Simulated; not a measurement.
# LuH2: single-point calculation

System: LuH2 (Fm-3m, 3 atoms in the cell).
Method: DFT PBEsol, scalar-relativistic, plane waves, PAW, no spin polarisation.

It belongs to a series of runs on one base structure; here: volume 10.382 Å³/atom. Figures and captions count atoms from 1; the log counts them from 0 in places.

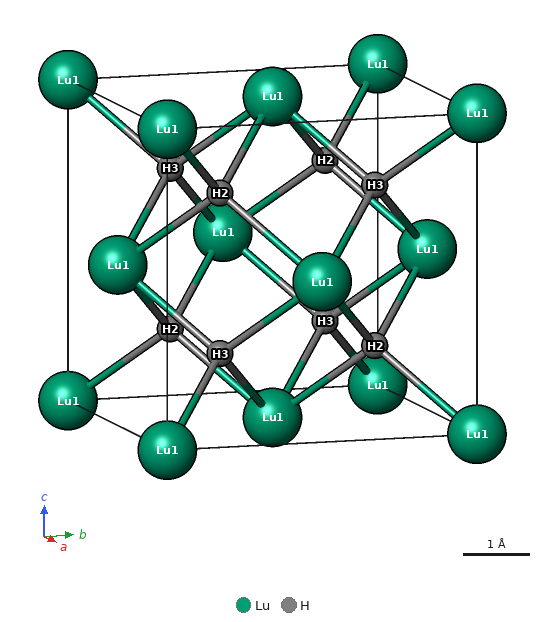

*The input geometry (ball-and-stick view of the cell 4 times as large as that of the calculation, set on its symmetry axes, seen slightly off an axis; atoms are numbered from 1 in the order of the input).*

Near neighbours in the crystal (not all of them lie inside the picture): Lu has 8 H at 2.16 Å; H has 4 Lu at 2.16 Å.

**The input**
```yaml
crystal:
  lattice:
    - [0.0, 2.4971868448, 2.4971868448]
    - [2.4971868448, 0.0, 2.4971868448]
    - [2.4971868448, 2.4971868448, 0.0]
  atoms:
    - { symbol: Lu, position: [0.0, 0.0, 0.0] }
    - { symbol: H, position: [0.25, 0.25, 0.25] }
    - { symbol: H, position: [0.75, 0.75, 0.75] }
basis:
  ecutwfc: 420
  ecutrho_ratio: 4
kpoints:
  mp_grid: { grid: [12, 12, 12] }
hamiltonian:
  xc: pbesol
scf:
  occupations: { method: gaussian, width: 0.05 }
output:
  forces: true
  stress: true
  eigenvalues: true
```

Launch command:
```bash
dft run input.yaml --threads 8 --pin off --max-ram 15360MiB --backend cpu --events-out ev --progress --plain --runs-dir out
```

**The program's output**
```
Engine: dft, aarch64-unknown-linux-gnu
Pseudopotentials: kind: paw
Pseudopotential: Lu, paw, valence charge 25, recommended cutoff 420 eV (normal), Lu.paw
Pseudopotential: H, paw, valence charge 1, recommended cutoff 420 eV (normal), H.paw
Functional definition: PBEsol
  exchange = pbesol_x
  correlation = pbesol_c
Crystal: 3 atoms, lattice volume = 31.145 Å³
Basis set: ecut = 420 eV, 609 PW (Γ), exchange–correlation on 48×48×48 points (8 copies of the dense FFT grid, shifted against one another)
Bands: 18, of which v1, the nominal top of the filled ones, is band 14 counted from 1 (13 counted from 0)
Symmetry: 48 space group operations
Space group: Fm-3m (ITA 225), of the structure as read, at distance tolerance 3.1e-5 Å
k-points: 72 of 1728
Non-local potential: Lu, projectors of the file, l = 0: 3, l = 1: 2, l = 2: 2, l = 3: 3
Non-local potential: H, projectors of the file, l = 0: 2, l = 1: 1
PAW form: soft (Blöchl's): semilocal exchange-correlation on the pseudo side does not see the compensation charge
PAW frozen core: Lu, regenerated for the run's functional, and the local potential with it (the file was generated under x = pbe(κ = 0.804, μ = 0.2195149727645171), c = pbe(β = 0.06672455060314922))
PAW one-centre angular grid: Lu, 590 points (default); XC on 64 Gauss nodes
PAW one-centre angular grid: H, 110 points (default); XC on 64 Gauss nodes
Initial density: superposition of atomic densities (neutral atoms: chi_scale 0, normalization atom), corrected by the library's trained network
Initial wavefunctions: pseudopotential atomic-orbital guess
Functional: x = pbesol(κ = 0.804, μ = 0.12345679012345678), c = pbesol(β = 0.046)
SCF iter   1: F=—  HF=-14644.953339 eV  |F-HF|=—  |Δ(HF+E_count)|=         —  Δρ=7.23e-3  dr2=1.05e-2  ethr=1.77e-3  ⟨swp⟩=5.2  Hψ=7449  notcnv=0
preconditioner: auto → none  [insulator: Δε(μ)=0.270 eV  Ē_g=14.343 eV  σ=0.050 eV  W_gap=0.59  n_scr=14 (ndim 8)  ℏωp=33.3 eV  f_vac=0.000  D(μ)=0.71/eV (n_scr^D=0)  ε∞_Penn≈6.4]
SCF iter   2: F=—  HF=-14644.947840 eV  |F-HF|=—  |Δ(HF+E_count)|=   5.50e-3  Δρ=2.45e-3  dr2=1.03e-3  ethr=3.89e-5  ⟨swp⟩=2.6  Hψ=3150  notcnv=0  defer=31
SCF iter   3: F=—  HF=-14644.947652 eV  |F-HF|=—  |Δ(HF+E_count)|=   1.88e-4  Δρ=2.96e-4  dr2=2.27e-5  ethr=3.80e-6  ⟨swp⟩=2.0  Hψ=1950  notcnv=0  defer=31
SCF iter   4: F=—  HF=-14644.947656 eV  |F-HF|=—  |Δ(HF+E_count)|=   3.81e-6  Δρ=2.51e-4  dr2=9.43e-6  ethr=8.40e-8  ⟨swp⟩=3.0  Hψ=3073  notcnv=0  defer=33
SCF iter   5: F=—  HF=-14644.947650 eV  |F-HF|=—  |Δ(HF+E_count)|=   6.18e-6  Δρ=9.01e-5  dr2=1.07e-6  ethr=3.49e-8  ⟨swp⟩=2.9  Hψ=2841  notcnv=0  defer=33
SCF iter   6: F=-14644.947649 eV  HF=-14644.947649 eV  |F-HF|=9.25e-8  |Δ(HF+E_count)|=   1.14e-7  Δρ=2.48e-5  dr2=8.28e-8  ethr=3.70e-10  ⟨swp⟩=9.1  Hψ=9186  notcnv=0
SCF 1 converged in 6 iterations: F = -14644.947649 eV  dr2 = 8.28e-8
  greatest PAW one-centre occupation: 0.998 electrons in one spin orbital (limit 2), on the Lu atom at site 0 (counted from 0), in its partial waves of l = 0
```

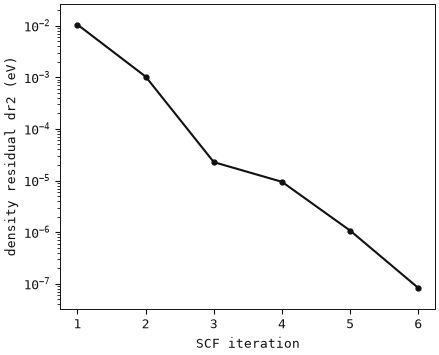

*Convergence of the self-consistent field: density residual dr2 against the SCF iteration.*

The residual falls at every step.

```
SCF converged after 6 iterations
Free energy (F): -14644.947649 eV
Harris-Foulkes:  -14644.947649 eV  (|F-HF|=9.25e-8)
Internal energy: -14644.946755 eV  (E = F + TS)
E sigma→0 (E₀):  -14644.947202 eV
Entropy (-TS):   -0.000894 eV (-0.298 meV/atom)
Fermi energy:    13.387294 eV
--- Per-component energies (eV) ---
  E_band       = 2.010439
  E_kinetic    = 449.314792
  E_local      = -6751.465808  (includes V_loc(G=0)·N_el)
  E_nonlocal   = 583.077101
  E_hartree    = 2827.746484
  E_xc         = -236.134640
  E_vxc        = -283.175076  (∫ρ·V_xc dr)
  E_paw        = -7255.785156  (= ΣΔE_a)
  E_vpaw       = 348.791161  (= ΣTr[D̂ρ^β])
  E_aug_tail   = -0.002183  (compensation charges beyond the density's cutoff)
  E_ewald      = -4262.889513
  E_core_change = 1.192168  (= ΣΔE_core)
  E_smearing   = -0.000894  (= −TS)
  E_closure    = 0.000000  (closes the sum)
  Σ components = -14644.947649   (vs F -14644.947649, Δ=0.00e0)
--- Forces (eV/Å), atoms counted from 1 ---
  atom   1  Lu    -0.00000000     0.00000000    -0.00000000
  atom   2  H      0.00000000     0.00000000     0.00000000
  atom   3  H      0.00000000     0.00000000     0.00000000
  max |Σ_I F_I| component: 1.26e-19 eV/Å
--- Stress (GPa, compression-positive) ---
       -2.079491       0.000000      -0.000000
       -0.000000      -2.079491       0.000000
       -0.000000      -0.000000      -2.079491
  P = ⅓ Tr σ = -2.0795 GPa (-20.795 kbar)
--- Band table (eV; the first three rows and the last of 72) ---
  k-point 0: bands = ["-42.5482", "-13.0731", "-13.0731", "-13.0731", "4.0958", "8.3175", "8.6447", "8.6447", "8.6447", "8.7185", "8.7185", "8.7185", "13.1105", "14.8746", "14.8746", "14.8746", "17.7784", "17.7784"]
  k-point 1: bands = ["-42.5466", "-13.1071", "-13.0772", "-13.0772", "4.2625", "8.3157", "8.6435", "8.6477", "8.6477", "8.7127", "8.7127", "8.7187", "12.3362", "14.9680", "14.9680", "15.8416", "17.6634", "17.6634"]
  k-point 2: bands = ["-42.5421", "-13.1986", "-13.0884", "-13.0884", "4.7323", "8.3107", "8.6412", "8.6555", "8.6555", "8.6982", "8.6982", "8.7192", "11.2777", "15.1759", "15.1759", "17.3927", "17.4806", "17.4806"]
  k-point 71: bands = ["-42.5158", "-13.3910", "-13.3910", "-13.2382", "8.3251", "8.3251", "8.6387", "8.6495", "8.6495", "8.6806", "8.6838", "9.0494", "9.0494", "12.3671", "15.2328", "19.6644", "20.1037", "20.1037"]
```

**Summary**

| quantity | value |
| --- | --- |
| outcome | converged |
| space group (tolerance 0.01 Å) | Fm-3m (225) |
| electrons treated | 27 |
| free energy | −14644.9476 eV |
| Fermi energy | 13.387 eV |
| gap on the k-point mesh | none (metallic) |
| pressure | −2.08 GPa |
| largest force (length of the vector) | under 0.001 eV/Å |
| hardware | 8 threads of Arm Neoverse V1, 24 GiB of memory available, shared host |
| wall time | 0.68 s (CPU time 2.9 s) |
| peak memory | 0.34 GiB |
